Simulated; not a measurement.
# TaN/AlN/TaC: predicting the conductance of a thicker barrier

**Method.** Plane waves with PAW datasets, PBE. Interfaces are relaxed in a short slab (with D3(BJ) where the barrier is layered), set between ideal electrode layers that go on as semi-infinite leads, and the zero-bias conductance G at 300 K comes from T(E) on a typed mesh. The error is the largest of the program's estimates from energy step, mesh, the leads' potential steps and neutrality; its separate bound for narrow resonances between the energies solved isn't counted and can be far larger. The lower electrode is TaN (rock salt 111), the upper TaC (rock salt 111) and the barrier AlN (zinc blende 111), on a net of side 3.118 Å; d is the distance between the electrodes' last planes.

The runs shown:

```tsv
planes in the barrier	d (Å)	G (S/m²)	error (%)	lead step (meV)
4	7.20	2.52e13	24	18
6	9.74	2.14e12	26	18
8	12.29	2.81e11	28	18
12	17.37	5.30e9	24	18
14	19.91	1.19e9	19	18
16	22.45	1.91e8	27	18
```

Task: A further run has 18 planes, d = 24.99 Å. Fit G ∝ exp(−βd) to the rows shown and predict its conductance.

A: Take y = ln G: 30.86, 28.39, 26.36, 22.39, 20.90 and 19.07. The means are d = 14.83 Å and y = 24.66; Σ(Δd Δy) = −138.10 and Σ(Δd)² = 180.90, so the slope is −0.763 Å⁻¹ (β = 0.763 Å⁻¹). At d = 24.99 Å, y = 24.66 − 0.763 × 10.16 = 16.90, or G = 2.19e7 S/m².

What the calculation gave: The run gave 4.44e7 S/m², with an error estimate of 28 % and a lead step of 18 meV. The prediction is 0.493 times that, too low by a factor of 2. Step by step the slopes are 0.97, 0.80, 0.78, 0.59, 0.72 and 0.57 Å⁻¹. How much of this is a real bend and how much error of the rows wasn't traced.

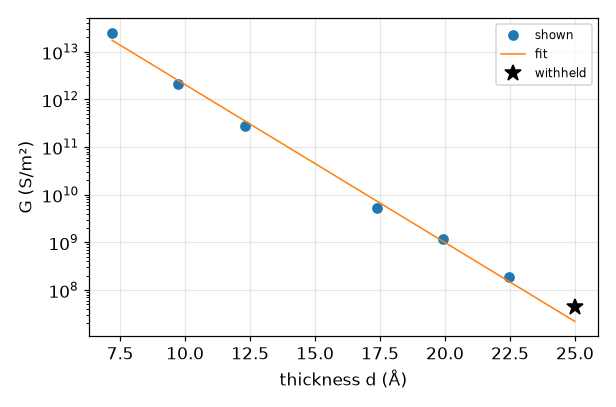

Fit and withheld run.

**Limits.** The interfaces are ideal, one cell wide, strained to a common net and relaxed from one registry with their symmetry kept. PBE's gaps are too small, so true decay constants are likely larger where the Fermi level lies deep in a gap. No spin-orbit coupling, phonons, disorder or image charges enter. The rows shown are chosen by tests on error estimates (under 100 to 120 %), lead steps (under 150 meV, though the program warns over 25), intact interfaces and, for fits, a steady trend in the rows shown; the data set holds 414 series of this kind, and not all pass.

Wall times in the study that this comes from, which may hold more runs than are used here (PBE, cutoff 420 eV), all on 4 threads of Intel Xeon Platinum 8259CL at 2.50GHz (Skylake/Cascade Lake), shared host:

| run | formula | atoms | k-mesh | wall time |
| --- | --- | --- | --- | --- |
| cell relaxation | TaN | 6 | 12×12×4 | 11 s |
| cell relaxation | TaC | 6 | 12×12×4 | 8.3 s |
| relaxation of atoms | Ta4Al3C2N5 | 14 | 8×8×1 | 27 s |
| SCF and transmission | Ta15Al2C8N9 | 34 | 12×12×1 | 3.7 min |
| SCF and transmission | Ta15Al3C8N10 | 36 | 12×12×1 | 3.9 min |
| SCF and transmission | Ta15Al4C8N11 | 38 | 12×12×1 | 3.9 min |
| SCF and transmission | Ta15Al6C8N13 | 42 | 12×12×1 | 4.2 min |
| SCF and transmission | Ta15Al7C8N14 | 44 | 12×12×1 | 4.6 min |
| SCF and transmission | Ta15Al8C8N15 | 46 | 12×12×1 | 5.1 min |
| SCF and transmission | Ta15Al9C8N16 | 48 | 12×12×1 | 4.9 min |

[Logs are printed without paths, hosts, clocks, repeated set-up lines and the standing remarks that a program may print on its own settings, such as how far it seeks lower states.]
